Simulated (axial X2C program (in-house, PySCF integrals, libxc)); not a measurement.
**PdBe: relativistic diatomic calculation**

- system: PdBe. The reference is closed-shell PdBe; the roots are vertical excitation energies. The distance is the PBE0 minimum at charge 0.
- method: EOM-EE-CCSD, two-component X2C with atomic mean-field Coulomb and Gaunt terms, Pd dyall-acv3z, Be dyall-acv3z (cores contracted) (axial X2C program (in-house, PySCF integrals, libxc))

### Summary

| quantity | value |
| --- | --- |
| outcome | converged |
| HF energy of the reference PdBe | −5055.32747 hartree |
| MP2 energy of the reference PdBe | −5055.79089 hartree |
| CCSD energy of the reference PdBe (with the MP2 share of the virtual spinors left out of the coupled-cluster step) | −5055.76534 hartree |
| CCSD(T) energy of the reference PdBe | −5055.78368 hartree |
| T1 diagnostic (spinor form; for a closed shell √2 times the usual value) | 0.051 |
| hardware | 1 thread of Arm Neoverse N1, 16 GiB of memory available, shared host |
| wall time | 76 s |
| peak memory | 0.73 GiB |

### Input
```
{"zs": [46, 4], "q": 0, "bas": ["dyall-acv3z", "dyall-acv3z"], "r0": 2.22, "eom": "ee", "thr": -2.0, "nmax": 88}
```

The line is the task of a batch: nuclear charges, charge, bases, a first guess of the distance and further settings. This report covers the levels named above. The log is that of the reference distance 1.911 Å.

The run was one of a batch that the task file lists, launched with:
```bash
python <driver script> task.json out
```

### The program's output
```
two-component X2C + atomic mean field  HF
basis functions 229  fitting functions 1032  grid points 5077
iter        total energy     max residual
   1      -5055.298376177     4.74e-01
   2      -5055.324217297     8.01e-03
   3      -5055.325894907     6.25e-02
   4      -5055.327348287     1.69e-02
   5      -5055.327448893     7.89e-04
   6      -5055.327466576     2.06e-03
   7      -5055.327468916     4.35e-04
   8      -5055.327469426     1.54e-04
   9      -5055.327469501     1.05e-04
  10      -5055.327469513     1.24e-05
  11      -5055.327469514     4.79e-06
  12      -5055.327469514     2.02e-06
  13      -5055.327469514     2.19e-07
converged
one-electron -7075.31768400  Coulomb 2117.22044391  exact exchange -145.56212181  xc functional 0.00000000  nuclear repulsion 50.95165191  atomic mean-field constant -2.61975953
correlated 12  virtual 318  natural virtual 88  E(MP2) -0.463423469  MP2 remainder -0.069350173
iter   CCSD correlation   residual
   1     -0.347580794   2.25e-01
   2     -0.363242207   1.21e-01
   3     -0.367919905   4.62e-02
   4     -0.367986890   2.13e-02
   5     -0.368309040   1.03e-02
   6     -0.368508061   4.53e-03
   7     -0.368516001   1.81e-03
   8     -0.368505105   6.96e-04
   9     -0.368524070   3.60e-04
  10     -0.368517029   1.92e-04
  11     -0.368519718   1.02e-04
  12     -0.368519721   4.97e-05
  13     -0.368519255   2.70e-05
  14     -0.368519055   1.46e-05
  15     -0.368518853   7.18e-06
  16     -0.368518813   3.91e-06
  17     -0.368518758   2.07e-06
  18     -0.368518740   1.05e-06
(T) -0.018339453747300737  T1 0.0513  D1 0.1032  max T2 0.061
EOM-EE-CCSD roots
2*Omega      energy/Eh   energy/eV  one-particle weight
    0       0.06195142      1.6858      0.957
    0       0.11128745      3.0283      0.927
    0       0.11197611      3.0470      0.963
    0       0.11265795      3.0656      0.937
    0       0.12183194      3.3152      0.897
    2       0.06197071      1.6863      0.957
    2       0.10268952      2.7943      0.902
    2       0.11271606      3.0672      0.961
    2       0.12058346      3.2812      0.897
    4       0.09531915      2.5938      0.901
    4       0.10725293      2.9185      0.892
    4       0.11342180      3.0864      0.959
    6       0.09243300      2.5152      0.904
```

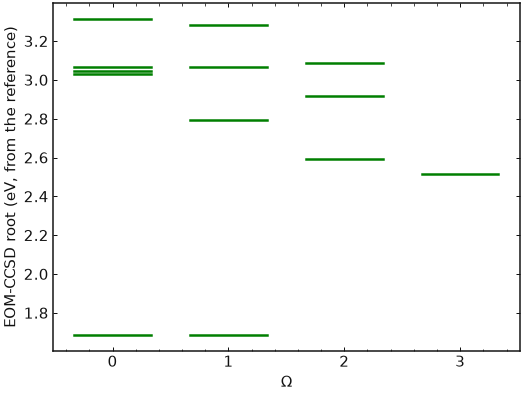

**Figure 1.** EOM-CCSD roots by Ω at 1.91 Å. The lowest has Ω = 0 and lies at 1.686 eV, with one-particle weight 0.96.
